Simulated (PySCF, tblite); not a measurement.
# C₄H₆O: changes of charge, electronic excitations, EPR parameters

Aim: compute the changes of charge, electronic excitations, EPR parameters of C₄H₆O (`CC(C)=C=O`).

Programs: tblite 0.8.0 and PySCF 2.14.0, with routines of our own; each step states its level. All values are computed. Atoms count from 0.

## (1) The system as given

11 atoms, charge 0, multiplicity 1; geometry from: start built from the parent or by distance geometry.

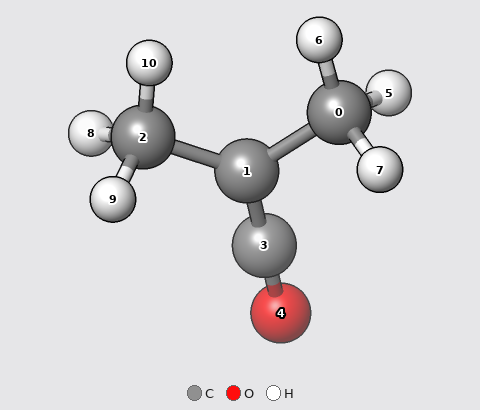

The starting geometry (carbon grey, oxygen red, hydrogen white).

## (2) Optimising the geometry with GFN2-xTB

What the job is given:

```
{"job": {"kind": "relax", "xc": "GFN2-xTB", "basis": "xTB"}, "charge": 0, "multiplicity": 1}
C      1.313000    -0.051500     0.243200
C     -0.125100     0.270000    -0.040200
C     -1.034100    -0.873200    -0.222000
C     -0.473600     1.528100    -0.077100
O     -0.800800     2.698500    -0.075100
H      1.596900     0.586500     1.118200
H      1.489800    -1.086900     0.513000
H      1.867200     0.260100    -0.681300
H     -1.960900    -0.646700     0.366300
H     -1.309200    -0.900600    -1.294700
H     -0.552400    -1.778900     0.097600
```

Launch:

```bash
$ OMP_NUM_THREADS=1 python redox_run.py task.json out
```

The driver reads the jobs from task.json and runs them one after another.

What it wrote:

```text
step      E/eV     max force
  0    -425.36645    3.723
  1    -425.39396    7.673
  2    -425.56453    1.951
  3    -425.60745    0.595
  4    -425.63783    0.478
  5    -425.67872    0.633
  6    -425.68897    0.362
  7    -425.69610    0.213
  8    -425.69878    0.207
  9    -425.69992    0.085
 10    -425.70050    0.058
 11    -425.70106    0.116
 12    -425.70148    0.097
 13    -425.70185    0.057
 14    -425.70235    0.076
 15    -425.70328    0.180
 16    -425.70484    0.290
 17    -425.70676    0.313
 18    -425.70828    0.190
 19    -425.70926    0.080
 20    -425.71003    0.117
 21    -425.71083    0.135
 22    -425.71150    0.077
 23    -425.71207    0.076
 24    -425.71274    0.103
 25    -425.71386    0.168
 26    -425.71579    0.191
 27    -425.71845    0.175
 28    -425.72128    0.185
 29    -425.72509    0.269
 30    -425.72898    0.441
 31    -425.73095    0.312
 32    -425.73518    0.172
 33    -425.73865    0.141
 34    -425.74412    0.194
 35    -425.74840    0.266
 36    -425.75303    0.226
 37    -425.75787    0.211
 38    -425.76132    0.283
 39    -425.76514    0.276
 40    -425.77254    0.245
 41    -425.78474    0.227
 42    -425.78513    0.320
 43    -425.79076    0.153
 44    -425.79305    0.114
 45    -425.79555    0.090
 46    -425.79732    0.131
 47    -425.79785    0.082
 48    -425.79834    0.065
 49    -425.79875    0.073
 50    -425.79922    0.096
 51    -425.79958    0.056
 52    -425.79986    0.046
 53    -425.80011    0.048
 54    -425.80032    0.057
 55    -425.80048    0.062
 56    -425.80057    0.021
 57    -425.80063    0.027
 58    -425.80068    0.040
 59    -425.80072    0.042
 60    -425.80076    0.028
 61    -425.80079    0.013
 62    -425.80081    0.015
 63    -425.80082    0.023
 64    -425.80084    0.028
 65    -425.80086    0.023
 66    -425.80089    0.017
 67    -425.80091    0.008
```

Relaxation path: (not every step is listed)

| step | energy from step 0 (eV) | largest force (eV/Å) |
| --- | --- | --- |
| 0 | 0.0000 | 3.7228 |
| 1 | -0.0275 | 7.6727 |
| 2 | -0.1981 | 1.9514 |
| 3 | -0.2410 | 0.5945 |
| 4 | -0.2714 | 0.4776 |
| 5 | -0.3123 | 0.6327 |
| 6 | -0.3225 | 0.3615 |
| 7 | -0.3297 | 0.2131 |
| 8 | -0.3323 | 0.2066 |
| 13 | -0.3354 | 0.0571 |
| 18 | -0.3418 | 0.1903 |
| 23 | -0.3456 | 0.0761 |
| 28 | -0.3548 | 0.1852 |
| 33 | -0.3722 | 0.1409 |
| 38 | -0.3949 | 0.2834 |
| 43 | -0.4243 | 0.1533 |
| 48 | -0.4319 | 0.0649 |
| 53 | -0.4337 | 0.0476 |
| 58 | -0.4342 | 0.0404 |
| 62 | -0.4344 | 0.0149 |
| 63 | -0.4344 | 0.0231 |
| 64 | -0.4344 | 0.0277 |
| 65 | -0.4344 | 0.0230 |
| 66 | -0.4344 | 0.0172 |
| 67 | -0.4345 | 0.0081 |

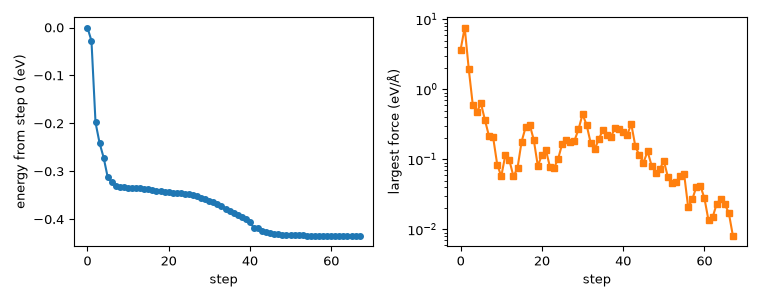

Energy and force, step by step.

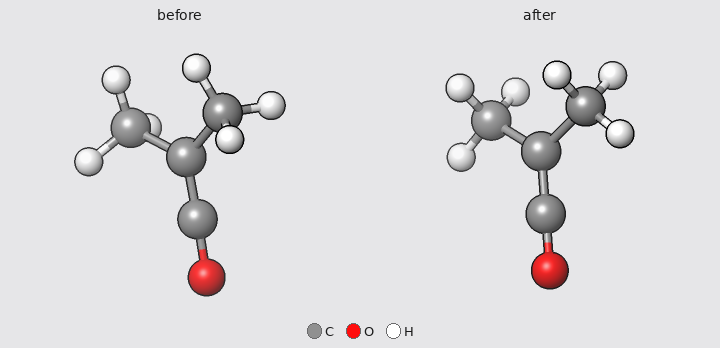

The geometry before (left) and after (right).

Close pairs (by a distance rule), those that changed most:

| bond | before (Å) | after (Å) | change (Å) |
| --- | --- | --- | --- |
| C3–O4 | 1.215 | 1.169 | -0.046 |
| C1–C2 | 1.472 | 1.508 | +0.036 |
| C2–H8 | 1.121 | 1.087 | -0.034 |
| C0–H5 | 1.119 | 1.087 | -0.033 |
| C0–H7 | 1.122 | 1.090 | -0.032 |
| C2–H9 | 1.108 | 1.090 | -0.018 |
| C2–H10 | 1.074 | 1.090 | +0.016 |
| C1–C3 | 1.306 | 1.295 | -0.011 |

The next job starts from the end point, and lists it.

## (3) Vibrational analysis with GFN2-xTB

What the job is given:

```
{"job": {"kind": "ir", "xc": "GFN2-xTB", "basis": "xTB"}, "charge": 0, "multiplicity": 1}
C      1.353802    -0.000709     0.161906
C     -0.117245     0.312186     0.057599
C     -1.039686    -0.815234    -0.331491
C     -0.571167     1.502364     0.290120
O     -0.982232     2.576802     0.499880
H      1.917659     0.874557     0.472529
H      1.513775    -0.798124     0.887617
H      1.731744    -0.337819    -0.803257
H     -2.068826    -0.472220    -0.394530
H     -0.744352    -1.221166    -1.299043
H     -0.982623    -1.615296     0.406743
```

What it wrote:

```text
mode    cm-1     km/mol
  1     133.2      0.00
  2     144.5      0.88
  3     145.7      0.22
  4     286.4      2.55
  5     306.9      2.08
  6     384.9     20.04
  7     609.0      7.34
  8     786.4      0.58
  9     987.2      0.53
 10     994.6      0.01
 11    1027.6      6.78
 12    1078.7      4.01
 13    1206.4      0.40
 14    1392.5      0.62
 15    1403.1      0.76
 16    1421.5     59.30
 17    1473.8      0.03
 18    1481.0      8.36
 19    1482.6      6.21
 20    1501.0      3.16
 21    2276.1    996.97
 22    2989.3      4.82
 23    2990.6     56.65
 24    3002.8      5.28
 25    3007.8     50.94
 26    3050.0     30.87
 27    3051.0     16.22
ZPE 230.966  H(298)-E 250.291  G(298)-E 155.202 kJ/mol  S 318.93 J/(mol K)
```

The strongest bands and the atoms that carry them (share of the mass-weighted mode):

| cm⁻¹ | km/mol | atoms |
| --- | --- | --- |
| 385 | 20.0 | C3 74 %, O4 18 % |
| 1422 | 59.3 | C1 46 %, O4 20 % |
| 1481 | 8.4 | H8 23 %, H9 21 %, H5 20 %, H6 18 % |
| 2276 | 997.0 | C3 68 %, O4 18 %, C1 13 % |
| 2991 | 56.6 | H7 36 %, H6 34 %, H10 12 % |
| 3008 | 50.9 | H6 30 %, H7 28 %, H9 20 %, H10 17 % |
| 3050 | 30.9 | H8 85 % |
| 3051 | 16.2 | H5 85 % |

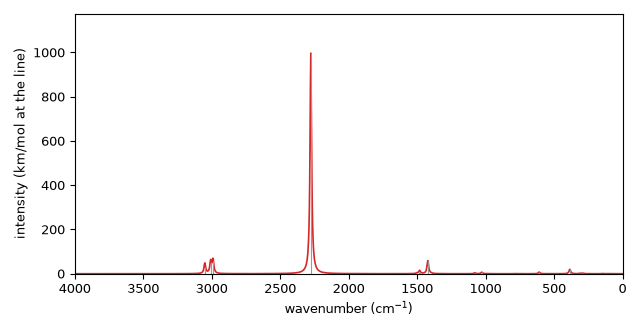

The infrared spectrum from these modes, unscaled. Lines are broadened to a width of 14 cm⁻¹ (Lorentzian).

## (4) Relaxing the molecule at PBE0-D3(BJ)/def2-SVP

Settings changed since step 3:

```diff
@@ -1,2 +1,2 @@
-{"job": {"kind": "ir", "xc": "GFN2-xTB", "basis": "xTB"}, "charge": 0, "multiplicity": 1}
+{"job": {"xc": "PBE0", "basis": "def2-SVP", "d3": "d3bj", "grid": 1, "kind": "geom"}, "charge": 0, "multiplicity": 1}
 C      1.353802    -0.000709     0.161906
```

What it wrote:

```text
step   0  E = -230.79360671  max force = 0.030505
step   1  E = -230.79519056  max force = 0.002191
step   2  E = -230.79521219  max force = 0.000182
step   3  E = -230.79521349  max force = 0.000302
optimisation converged
```

Wall time 27 s (1 thread of Intel Xeon Platinum 8259CL at 2.50GHz, shared host).

Along the way:

| step | energy from step 0 (eV) | largest force component (eV/Å) |
| --- | --- | --- |
| 0 | 0.0000 | 1.5686 |
| 1 | -0.0431 | 0.1127 |
| 2 | -0.0437 | 0.0094 |
| 3 | -0.0437 | 0.0155 |

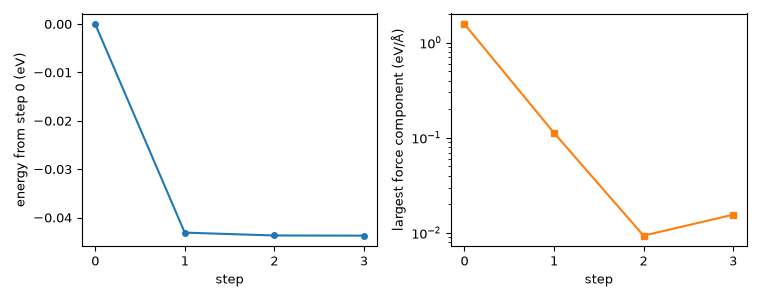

Energy and force, step by step.

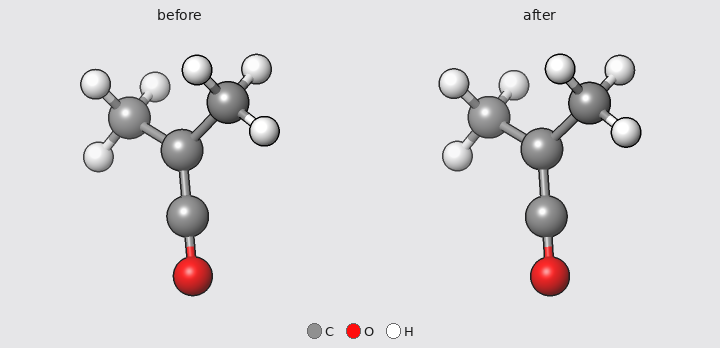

The geometry before (left) and after (right).

Distances of close pairs at the start and the end, largest changes first:

| bond | before (Å) | after (Å) | change (Å) |
| --- | --- | --- | --- |
| C1–C3 | 1.295 | 1.319 | +0.024 |
| C0–H7 | 1.090 | 1.103 | +0.013 |
| C0–H6 | 1.090 | 1.103 | +0.013 |
| C2–H10 | 1.090 | 1.103 | +0.013 |
| C2–H9 | 1.090 | 1.103 | +0.013 |
| C0–H5 | 1.087 | 1.099 | +0.012 |
| C2–H8 | 1.087 | 1.099 | +0.012 |
| C3–O4 | 1.169 | 1.167 | -0.003 |

The final coordinates are the input of the step that follows.

| at the end point | value |
| --- | --- |
| point group (found at 0.08 Å tolerance) | C2v |
| rotational constants (GHz, main isotopes) | 8.309, 3.868, 2.730 |
| dipole moment (D) | 1.88 |

## (5) Harmonic vibrations (C4H6O): PBE0-D3(BJ)/def2-SVP

What the job is given:

```
{"job": {"xc": "PBE0", "basis": "def2-SVP", "d3": "d3bj", "grid": 2, "kind": "hessian"}, "charge": 0, "multiplicity": 1}
C      1.359938    -0.008914     0.170070
C     -0.110160     0.296327     0.057316
C     -1.060778    -0.796794    -0.352839
C     -0.559000     1.509195     0.316276
O     -0.953546     2.582466     0.547819
H      1.947366     0.868445     0.474588
H      1.536808    -0.805353     0.912967
H      1.760030    -0.362306    -0.795592
H     -2.101687    -0.449037    -0.407958
H     -0.788027    -1.198486    -1.343632
H     -1.024058    -1.634182     0.364834
```

What it wrote:

```text
coarse grid: 9152 points
cycle   1  E = -230.6699210786  dE =  5.707e-01  |g| = 6.405e-01  |ddm| = 3.469e+00
cycle   2  E = -230.4432789217  dE =  2.266e-01  |g| = 1.278e+00  |ddm| = 1.492e+00
cycle   3  E = -230.7459167665  dE = -3.026e-01  |g| = 1.861e-01  |ddm| = 1.061e+00
cycle   4  E = -230.7540051330  dE = -8.088e-03  |g| = 5.917e-02  |ddm| = 2.268e-01
cycle   5  E = -230.7548344470  dE = -8.293e-04  |g| = 1.414e-02  |ddm| = 7.830e-02
cycle   6  E = -230.7548861601  dE = -5.171e-05  |g| = 2.465e-03  |ddm| = 1.849e-02
cycle   7  E = -230.7548875645  dE = -1.404e-06  |g| = 6.441e-04  |ddm| = 2.668e-03
final grid: 88272 points
cycle   8  E = -230.7951945788  dE =  2.697e-07  |g| = 1.154e-02  |ddm| = 2.506e-02
cycle   9  E = -230.7950994458  dE =  9.513e-05  |g| = 2.432e-02  |ddm| = 2.822e-02
cycle  10  E = -230.7952222891  dE = -1.228e-04  |g| = 2.001e-03  |ddm| = 2.069e-02
cycle  11  E = -230.7952232178  dE = -9.287e-07  |g| = 1.057e-04  |ddm| = 1.771e-03
cycle  12  E = -230.7952232205  dE = -2.629e-09  |g| = 4.783e-05  |ddm| = 2.406e-04
cycle  13  E = -230.7952232211  dE = -6.121e-10  |g| = 1.232e-05  |ddm| = 7.472e-05
cycle  14  E = -230.7952232211  dE = -1.768e-11  |g| = 6.408e-06  |ddm| = 1.379e-05
converged SCF energy = -230.7952232211

mode    cm-1
  1     169.3
  2     175.5
  3     177.5
  4     282.9
  5     317.0
  6     527.9
  7     694.7
  8     760.6
  9     977.7
 10     981.5
 11    1025.8
 12    1077.4
 13    1253.5
 14    1383.4
 15    1396.8
 16    1420.3
 17    1440.7
 18    1453.4
 19    1460.4
 20    1510.8
 21    2274.6
 22    3035.0
 23    3036.6
 24    3109.3
 25    3113.6
 26    3162.7
 27    3163.3
ZPE 235.558  H(298)-E 254.026  G(298)-E 160.894 kJ/mol  S 312.37 J/(mol K)
```

Wall time 3.8 min (1 thread of Intel Xeon Platinum 8259CL at 2.50GHz, shared host); peak memory 1.6 GiB.

Zero-point energy 235.56 kJ/mol (xTB gave 230.97).

## (6) Single point (C4H6O): wB97X-D3(BJ)/ma-def2-TZVP

Geometry: PBE0-D3(BJ)/def2-SVP.

Settings changed since step 5:

```diff
@@ -1,2 +1,2 @@
-{"job": {"xc": "PBE0", "basis": "def2-SVP", "d3": "d3bj", "grid": 2, "kind": "hessian"}, "charge": 0, "multiplicity": 1}
+{"job": {"kind": "sp", "xc": "wB97X", "basis": "ma-def2-TZVP", "d3": "d3bj", "grid": 2}, "charge": 0, "multiplicity": 1}
 C      1.359938    -0.008914     0.170070
```

What it wrote:

```text
coarse grid: 9152 points
cycle   1  E = -231.3299530402  dE =  7.739e-01  |g| = 6.576e-01  |ddm| = 2.505e+00
cycle   2  E = -231.2576039802  dE =  7.235e-02  |g| = 9.748e-01  |ddm| = 9.670e-01
cycle   3  E = -231.4176497585  dE = -1.600e-01  |g| = 6.838e-02  |ddm| = 4.835e-01
cycle   4  E = -231.4184663963  dE = -8.166e-04  |g| = 4.075e-02  |ddm| = 8.528e-02
cycle   5  E = -231.4188843604  dE = -4.180e-04  |g| = 6.815e-03  |ddm| = 4.993e-02
cycle   6  E = -231.4189042142  dE = -1.985e-05  |g| = 1.644e-03  |ddm| = 1.017e-02
cycle   7  E = -231.4189069637  dE = -2.750e-06  |g| = 6.342e-04  |ddm| = 4.515e-03
final grid: 88272 points
cycle   8  E = -231.4094868964  dE = -3.496e-05  |g| = 4.950e-03  |ddm| = 6.718e-02
cycle   9  E = -231.4094835760  dE =  3.320e-06  |g| = 6.717e-03  |ddm| = 6.889e-03
cycle  10  E = -231.4094911762  dE = -7.600e-06  |g| = 4.097e-04  |ddm| = 3.426e-03
cycle  11  E = -231.4094912090  dE = -3.273e-08  |g| = 1.693e-04  |ddm| = 7.043e-04
cycle  12  E = -231.4094912164  dE = -7.444e-09  |g| = 2.566e-05  |ddm| = 2.663e-04
converged SCF energy = -231.4094912164
```

Wall time 18 s (1 thread of Intel Xeon Platinum 8259CL at 2.50GHz, shared host); peak memory 0.67 GiB.

## (7) Single point (C4H6O+ (doublet)): wB97X-D3(BJ)/ma-def2-TZVP

Geometry: PBE0-D3(BJ)/def2-SVP, that of another charge or spin state.

Settings changed since step 6:

```diff
@@ -1,2 +1,2 @@
-{"job": {"kind": "sp", "xc": "wB97X", "basis": "ma-def2-TZVP", "d3": "d3bj", "grid": 2}, "charge": 0, "multiplicity": 1}
+{"job": {"kind": "sp", "xc": "wB97X", "basis": "ma-def2-TZVP", "d3": "d3bj", "grid": 2}, "charge": 1, "multiplicity": 2}
 C      1.359938    -0.008914     0.170070
```

What it wrote:

```text
final grid: 88272 points
cycle   1  E = -231.0808278016  dE = -3.014e-02  |g| = 1.736e-01  |ddm| = 4.212e-01
cycle   2  E = -231.0873354509  dE = -6.508e-03  |g| = 1.302e-01  |ddm| = 2.436e-01
cycle   3  E = -231.0948130210  dE = -7.478e-03  |g| = 4.101e-02  |ddm| = 1.038e-01
cycle   4  E = -231.0953858796  dE = -5.729e-04  |g| = 8.406e-03  |ddm| = 2.099e-02
cycle   5  E = -231.0954521277  dE = -6.625e-05  |g| = 3.922e-03  |ddm| = 1.065e-02
cycle   6  E = -231.0954793859  dE = -2.726e-05  |g| = 1.350e-03  |ddm| = 6.988e-03
cycle   7  E = -231.0954846650  dE = -5.279e-06  |g| = 6.748e-04  |ddm| = 3.240e-03
cycle   8  E = -231.0954856366  dE = -9.716e-07  |g| = 3.141e-04  |ddm| = 1.486e-03
cycle   9  E = -231.0954859328  dE = -2.962e-07  |g| = 1.292e-04  |ddm| = 7.596e-04
cycle  10  E = -231.0954859903  dE = -5.753e-08  |g| = 4.218e-05  |ddm| = 3.892e-04
cycle  11  E = -231.0954859954  dE = -5.078e-09  |g| = 1.444e-05  |ddm| = 1.238e-04
converged SCF energy = -231.0954859954
```

Run time: 37 s. Hardware: 1 thread of Intel Xeon Platinum 8259CL at 2.50GHz, shared host; peak memory 0.8 GiB.

[end of part 1 of 4]
